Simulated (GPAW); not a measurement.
# YCl3 monolayer: work function by functional and basis

Aim: the work function of both faces of YCl3 monolayer, and its spread over functionals and bases. Where a layer proves gapped, the work function hangs on where the smearing puts the Fermi level, and the band edges take its place.

Method: GPAW, PAW setups; layer in a repeated cell with vacuum, relaxation of atoms and in-plane cell, in the first sound run; inputs show where later runs differ, in GPAW 26.7.0.

### Step 1. The structure

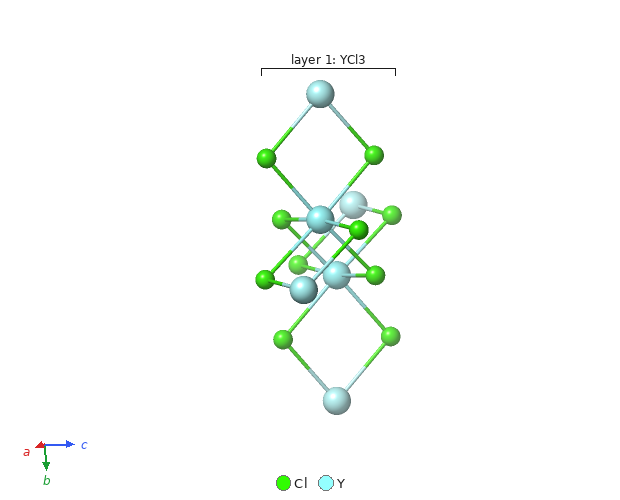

The cell as given, from the side, with the c axis across the page (chlorine green, yttrium light teal). Some periodic images of atoms are drawn too.

The cell holds 8 atoms: 6 Cl and 2 Y. Its edges and angles: a = 7.168 Å, b = 7.168 Å, c = 17.268 Å, α = 90.0°, β = 90.0°, γ = 120.0°. Vacuum lies along c.

### Step 2. Relaxation

The atoms are relaxed first, since the surface dipole, and with it the work function, follows the positions of the outer layers.

run.py reads:

```python
import json
import numpy as np
from ase import Atoms
from ase.filters import FrechetCellFilter
from ase.optimize import BFGS
from gpaw import GPAW, PW

slab = Atoms(
    ['Cl', 'Cl', 'Cl', 'Y', 'Y', 'Cl', 'Cl', 'Cl'],
    positions=[
        [4.58720, 0.00000, 7.00000],
        [-2.29360, 3.97263, 7.00000],
        [1.29015, 2.23461, 7.00000],
        [-0.00000, 4.13816, 8.63419],
        [3.58375, 2.06908, 8.63419],
        [2.58030, 0.00000, 10.26838],
        [-1.29015, 2.23461, 10.26838],
        [2.29360, 3.97263, 10.26838]],
    cell=[[7.1675, 0.0, 0.0], [-3.58375, 6.20724, 0.0], [0.0, 0.0, 17.2684]],
    pbc=[True, True, True])

slab.calc = GPAW(mode=PW(600), xc='PBE', kpts={'size': (6, 6, 1), 'gamma': True},
                 occupations={'name': 'fermi-dirac', 'width': 0.05}, nbands='160%',
                 convergence={'density': 1e-05}, maxiter=200,
                 symmetry={'tolerance': 1e-3}, txt='slab.txt')
result = {}
# The in-plane cell is free; stress needs a cell that repeats along all three vectors
path = []
opt = BFGS(FrechetCellFilter(slab, mask=[1, 1, 0, 0, 0, 1]), maxstep=0.2)
opt.attach(lambda: path.append((slab.get_potential_energy(), slab.positions.tolist(), slab.get_forces().tolist())))
result['relaxed'] = bool(opt.run(fmax=0.02, steps=45))
result['path'] = path
result['cell'] = slab.cell.tolist()
print('in-plane lattice', slab.cell.cellpar().round(4)[[0, 1, 5]])
energy = slab.get_potential_energy()
fermi = slab.calc.get_fermi_level()
v = slab.calc.get_electrostatic_potential().mean((0, 1)) - fermi
n = slab.calc.get_pseudo_density().mean((0, 1))
L = slab.cell[2, 2]
z = np.arange(len(v)) * L / len(v)
low, high = slab.positions[:, 2].min(), slab.positions[:, 2].max()
below, above = np.interp([low - 4.8, high + 4.8], z, v)
slopes = [np.interp(x, z, np.gradient(v, z)) for x in (low - 4.8, high + 4.8)]
eps = np.array([[slab.calc.get_eigenvalues(k, s) for k in range(len(slab.calc.get_ibz_k_points()))]
                for s in range(slab.calc.get_number_of_spins())]) - fermi
top, bottom = eps[eps < 0].max(), eps[eps > 0].min()
dipole = slab.get_dipole_moment()[2]
print(f'energy {energy:.4f} eV, Fermi level {fermi:.4f} eV, dipole {dipole:.5f} e A')
print(f'potential 4.8 A off the faces, from the Fermi level: lower {below:.4f} eV, upper {above:.4f} eV')
print(f'slope of the potential there: lower {slopes[0]:.5f}, upper {slopes[1]:.5f} eV/A')
print(f'nearest levels on the mesh: {top:.4f} and {bottom:.4f} eV')
print('magnetic moment', round(slab.get_magnetic_moment(), 3))
result.update(energy=energy, fermi=fermi, dipole=dipole, below=below, above=above, slopes=slopes, edges=[top, bottom],
              z=z.tolist(), v=v.tolist(), n=n.tolist(), positions=slab.positions.tolist(),
              forces=slab.get_forces(apply_constraint=False).tolist(), moments=slab.get_magnetic_moments().tolist())
json.dump(result, open('result.json', 'w'))
```

Launch:

```bash
$ OMP_NUM_THREADS=1 OPENBLAS_NUM_THREADS=1 python run.py
```

What it wrote:

```text
Step          Energy          fmax
BFGS:    0      -37.847959        1.289369
BFGS:    1      -38.018083        1.187819
BFGS:    2      -38.800821        0.298442
BFGS:    3      -38.829827        0.132243
BFGS:    4      -38.831497        0.084299
BFGS:    5      -38.831770        0.075281
BFGS:    6      -38.833321        0.060238
BFGS:    7      -38.835006        0.070021
BFGS:    8      -38.836531        0.050205
BFGS:    9      -38.837121        0.017228
in-plane lattice [  6.9582   6.9582 120.    ]
energy -38.8371 eV, Fermi level -2.7657 eV, dipole -0.00053 e A
potential 4.8 A off the faces, from the Fermi level: lower 5.5098 eV, upper 5.5105 eV
slope of the potential there: lower -0.00017, upper -0.00013 eV/A
nearest levels on the mesh: -2.8782 and 2.2589 eV
magnetic moment 0.0
```

Wall time 30 min (1 thread of Arm Neoverse V1, shared host); peak memory 0.95 GiB.

This step gave:

```yaml
dipole_along_the_normal: -5.35e-4 e·Å
levels_nearest_the_fermi_level_on_the_mesh: -2.878, 2.259 eV from the Fermi level
```

The electrostatic potential energy of an electron (without an applied field's), less the Fermi level, planar mean by z:

```
z (Å)  electrostatic potential energy of an electron (without an applied field's), less the Fermi level, planar mean (eV)
    0                                                                                                                5.51
    2                                                                                                                5.51
    4                                                                                                                5.51
    6                                                                                                                4.80
    8                                                                                                               -2.51
   10                                                                                                               -9.44
   12                                                                                                                5.45
   14                                                                                                                5.51
   16                                                                                                                5.51
```

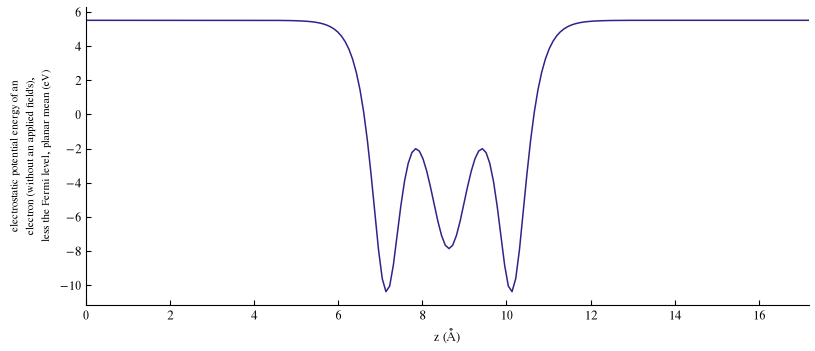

Electrostatic potential energy of an electron (without an applied field's), less the Fermi level, planar mean, plotted against z.

The pseudo valence density, planar mean oscillates, so the rows of the table below give means over windows of 1 Å about each position, cut where the curve ends. Its maxima inside the range that stand out by 2 % of the span (Å: e/Å³): 6.9: 0.339, 7.4: 0.365, 8.6: 0.447, 9.9: 0.365, 10.4: 0.339. Its minima: 7.0: 0.326, 7.9: 0.263, 9.3: 0.263, 10.2: 0.326.

Pseudo valence density, planar mean against z; means over each step:

```
z (Å)  pseudo valence density, planar mean (e/Å³)
    3                                      2.9e-6
    4                                      8.4e-5
    5                                     0.00247
    6                                      0.0682
    7                                       0.319
    8                                       0.316
    9                                       0.342
   10                                       0.335
   11                                       0.136
   12                                     0.00619
   13                                      2.0e-4
   14                                      7.2e-6
```

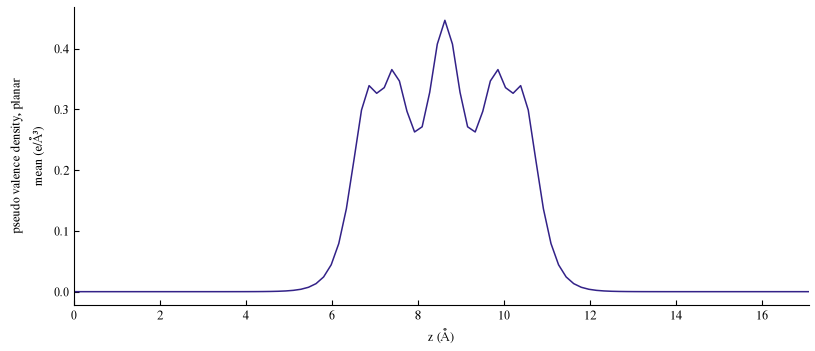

Pseudo valence density, planar mean, plotted against z.

The relaxation lowered the energy of the cell by 0.989 eV (energies extrapolated to zero smearing; the optimiser's log prints free energies). The largest force left on a free atom is 0.017 eV/Å.

### Step 3. Plane waves, PBE

With the geometry fixed, the planar mean of the potential gives the vacuum level on each side.

This step: GPAW, PAW setups; slab in vacuum (GPAW 26.7.0).

The cell differs from the one that the last finished run ended in (c 17.268 → 16.994 Å).

run.py reads:

```python
import json
import numpy as np
from ase import Atoms
from gpaw import GPAW, PW

slab = Atoms(
    ['Cl', 'Cl', 'Cl', 'Y', 'Y', 'Cl', 'Cl', 'Cl'],
    positions=[
        [4.34880, 0.00000, 7.00000],
        [-2.17440, 3.76617, 7.00000],
        [1.30472, 2.25985, 7.00000],
        [-0.00000, 4.01735, 8.49705],
        [3.47912, 2.00867, 8.49705],
        [2.60944, -0.00000, 9.99410],
        [-1.30472, 2.25985, 9.99410],
        [2.17440, 3.76617, 9.99410]],
    cell=[[6.95825, 0.0, 0.0], [-3.47912, 6.02602, 0.0], [0.0, 0.0, 16.9941]],
    pbc=[True, True, False])

slab.calc = GPAW(mode=PW(400), xc='PBE', kpts={'size': (6, 6, 1), 'gamma': True},
                 occupations={'name': 'fermi-dirac', 'width': 0.05}, nbands='160%',
                 convergence={'density': 1e-05}, maxiter=200,
                 poissonsolver={'dipolelayer': 'xy'},
                 symmetry={'tolerance': 1e-3}, txt='slab.txt')
result = {}
energy = slab.get_potential_energy()
fermi = slab.calc.get_fermi_level()
v = slab.calc.get_electrostatic_potential().mean((0, 1)) - fermi
n = slab.calc.get_pseudo_density().mean((0, 1))
L = slab.cell[2, 2]
z = np.arange(len(v)) * L / len(v)
low, high = slab.positions[:, 2].min(), slab.positions[:, 2].max()
below, above = np.interp([low - 4.8, high + 4.8], z, v)
slopes = [np.interp(x, z, np.gradient(v, z)) for x in (low - 4.8, high + 4.8)]
eps = np.array([[slab.calc.get_eigenvalues(k, s) for k in range(len(slab.calc.get_ibz_k_points()))]
                for s in range(slab.calc.get_number_of_spins())]) - fermi
top, bottom = eps[eps < 0].max(), eps[eps > 0].min()
dipole = slab.get_dipole_moment()[2]
print(f'energy {energy:.4f} eV, Fermi level {fermi:.4f} eV, dipole {dipole:.5f} e A')
print(f'potential 4.8 A off the faces, from the Fermi level: lower {below:.4f} eV, upper {above:.4f} eV')
print(f'slope of the potential there: lower {slopes[0]:.5f}, upper {slopes[1]:.5f} eV/A')
print(f'nearest levels on the mesh: {top:.4f} and {bottom:.4f} eV')
print('magnetic moment', round(slab.get_magnetic_moment(), 3))
result.update(energy=energy, fermi=fermi, dipole=dipole, below=below, above=above, slopes=slopes, edges=[top, bottom],
              z=z.tolist(), v=v.tolist(), n=n.tolist(), positions=slab.positions.tolist(),
              forces=slab.get_forces(apply_constraint=False).tolist(), moments=slab.get_magnetic_moments().tolist())
json.dump(result, open('result.json', 'w'))
```

What it wrote:

```text
energy -38.6235 eV, Fermi level -2.9995 eV, dipole 0.00006 e A
potential 4.8 A off the faces, from the Fermi level: lower 5.7884 eV, upper 5.7884 eV
slope of the potential there: lower -0.00005, upper 0.00005 eV/A
nearest levels on the mesh: -2.6013 and 2.5362 eV
magnetic moment 0.0
```

Wall time 1.9 min (1 thread); peak memory 0.41 GiB.

Numbers from this step:

| Item | Value |
| --- | --- |
| dipole along the normal | 6.35e-5 e·Å |
| levels nearest the Fermi level on the mesh | -2.601, 2.536 eV from the Fermi level |
| upper work function | 5.788 eV |
| lower work function | 5.788 eV |
| upper ionisation energy | 8.390 eV |

The electrostatic potential energy of an electron (without an applied field's), less the Fermi level, planar mean by z:

```
z (Å)  electrostatic potential energy of an electron (without an applied field's), less the Fermi level, planar mean (eV)
    0                                                                                                                5.79
    1                                                                                                                5.79
    2                                                                                                                5.79
    3                                                                                                                5.79
    4                                                                                                                5.79
    5                                                                                                                5.75
    6                                                                                                                4.64
    7                                                                                                               -10.0
    8                                                                                                               -3.38
    9                                                                                                               -3.32
   10                                                                                                               -9.99
   11                                                                                                                4.67
   12                                                                                                                5.75
   13                                                                                                                5.79
   14                                                                                                                5.79
   15                                                                                                                5.79
   16                                                                                                                5.79
```

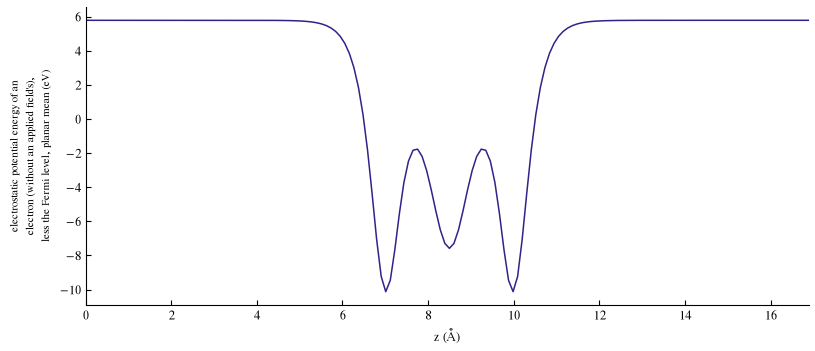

Electrostatic potential energy of an electron (without an applied field's), less the Fermi level, planar mean against z.

The pseudo valence density, planar mean oscillates, so the rows of the table below give means over windows of 1 Å about each position, cut where the curve ends. Its maxima inside the range that stand out by 2 % of the span (Å: e/Å³): 6.8: 0.338, 7.2: 0.361, 8.5: 0.446, 9.8: 0.361, 10.2: 0.338. Its minima: 7.0: 0.325, 7.9: 0.260, 9.1: 0.260, 10.0: 0.325.

Pseudo valence density, planar mean against z; means over each step:

```
z (Å)  pseudo valence density, planar mean (e/Å³)
    3                                      4.8e-6
    4                                      1.4e-4
    5                                     0.00395
    6                                       0.102
    7                                       0.330
    8                                       0.328
    9                                       0.328
   10                                       0.330
   11                                       0.100
   12                                     0.00389
   13                                      1.3e-4
   14                                      4.7e-6
```

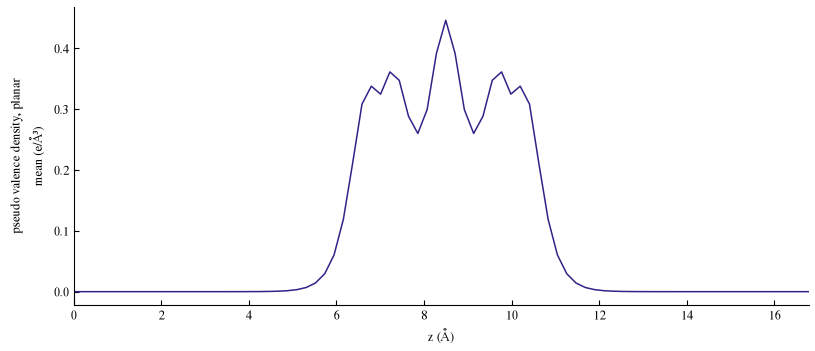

Pseudo valence density, planar mean, plotted against z.

The layer is gapped, so the Fermi level lies somewhere inside the gap, set by smearing and numerics, and these work functions are no property of the material; the band edges below the vacuum level are. The potential is flat to 4.6e-5 eV/Å where it is read, so the vacuum is wide enough.

### Step 4. Self-consistent run: xc = "RPBE"

The same geometry under RPBE, to see how far the functional moves the levels against the vacuum.

run.py, as its differences from that of step 3:

```diff
@@ -19,3 +19,3 @@
 
-slab.calc = GPAW(mode=PW(400), xc='PBE', kpts={'size': (6, 6, 1), 'gamma': True},
+slab.calc = GPAW(mode=PW(400), xc='RPBE', kpts={'size': (6, 6, 1), 'gamma': True},
                  occupations={'name': 'fermi-dirac', 'width': 0.05}, nbands='160%',
```

What it wrote:

```text
energy -37.0295 eV, Fermi level -2.9250 eV, dipole 0.00006 e A
potential 4.8 A off the faces, from the Fermi level: lower 5.7240 eV, upper 5.7240 eV
slope of the potential there: lower -0.00005, upper 0.00005 eV/A
nearest levels on the mesh: -2.6107 and 2.6283 eV
magnetic moment 0.0
```

Wall time 2 min (1 thread); peak memory 0.41 GiB.

Numbers from this step:

| Item | Value |
| --- | --- |
| dipole along the normal | 6.32e-5 e·Å |
| levels nearest the Fermi level on the mesh | -2.611, 2.628 eV from the Fermi level |
| upper work function | 5.724 eV |
| lower work function | 5.724 eV |
| upper ionisation energy | 8.335 eV |

The electrostatic potential energy of an electron (without an applied field's), less the Fermi level, planar mean by z:

```
z (Å)  electrostatic potential energy of an electron (without an applied field's), less the Fermi level, planar mean (eV)
    0                                                                                                                5.72
    1                                                                                                                5.72
    2                                                                                                                5.72
    3                                                                                                                5.72
    4                                                                                                                5.72
    5                                                                                                                5.68
    6                                                                                                                4.58
    7                                                                                                               -10.1
    8                                                                                                               -3.51
    9                                                                                                               -3.45
   10                                                                                                               -10.1
   11                                                                                                                4.60
   12                                                                                                                5.69
   13                                                                                                                5.72
   14                                                                                                                5.72
   15                                                                                                                5.72
   16                                                                                                                5.72
```

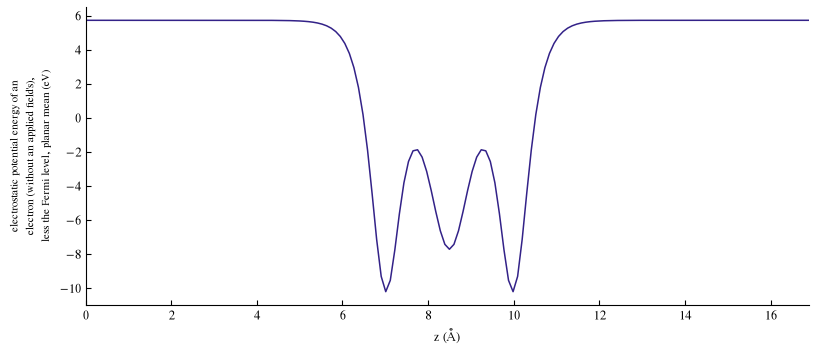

Electrostatic potential energy of an electron (without an applied field's), less the Fermi level, planar mean against z.

The pseudo valence density, planar mean oscillates, so the rows of the table below give means over windows of 2 Å about each position, cut where the curve ends. Its maxima inside the range that stand out by 2 % of the span (Å: e/Å³): 6.8: 0.338, 7.2: 0.361, 8.5: 0.446, 9.8: 0.361, 10.2: 0.338. Its minima: 7.0: 0.325, 7.9: 0.260, 9.1: 0.260, 10.0: 0.325.

Pseudo valence density, planar mean against z; means over each step:

```
z (Å)  pseudo valence density, planar mean (e/Å³)
    2                                      5.2e-7
    4                                      4.0e-4
    6                                       0.132
    8                                       0.342
   10                                       0.278
   12                                      0.0113
   14                                      1.4e-5
```

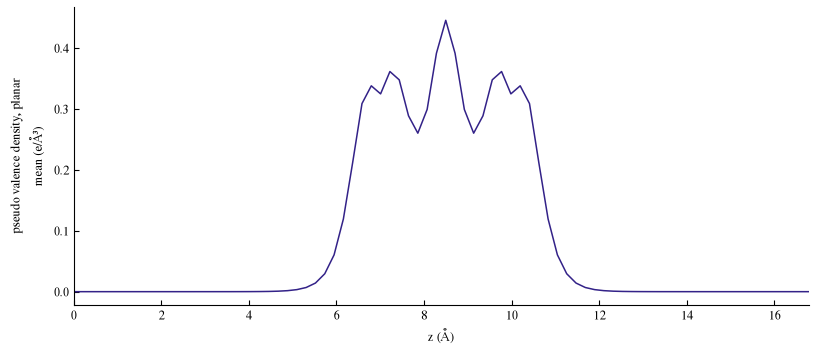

Pseudo valence density, planar mean against z.

Force by atom:

```
atom  x (eV/Å)  y (eV/Å)  z (eV/Å)   size
 Cl1     0.105     0.000    -0.185  0.213
 Cl2    -0.053     0.091    -0.185  0.213
 Cl3    -0.053    -0.091    -0.185  0.213
  Y4     0.000     0.000     0.000  0.000
  Y5     0.000     0.000     0.000  0.000
 Cl6    -0.105     0.000     0.185  0.213
 Cl7     0.053    -0.091     0.185  0.213
 Cl8     0.053     0.091     0.185  0.213
```

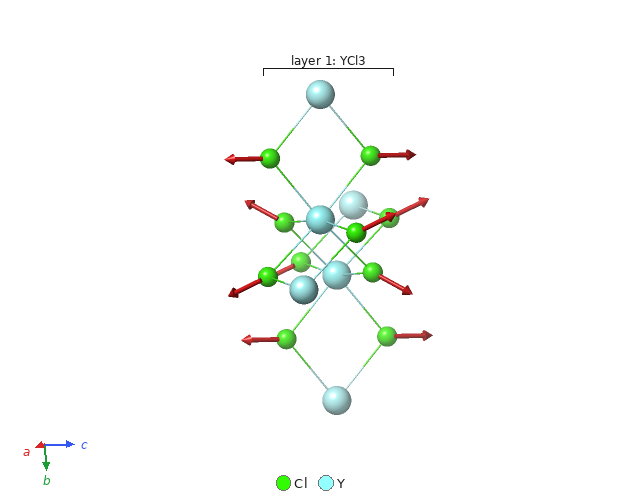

Force as arrows, the longest 0.213 eV/Å. Some periodic images of atoms are drawn too.

The highest filled level lies 2.61 eV under the Fermi level, so the ionisation energy from the upper face is 5.724 + 2.61 = 8.335 eV, against 8.390 eV in the base run.

(Part 1 of 2 ends here.)

[Logs are printed without paths, hosts, clocks, repeated set-up lines and the standing remarks that a program may print on its own settings, such as how far it seeks lower states.]

[Hosts, paths, dates, database ids (printed as entryN), source tags and the programs' standing remarks are cut or masked in the printed files.]
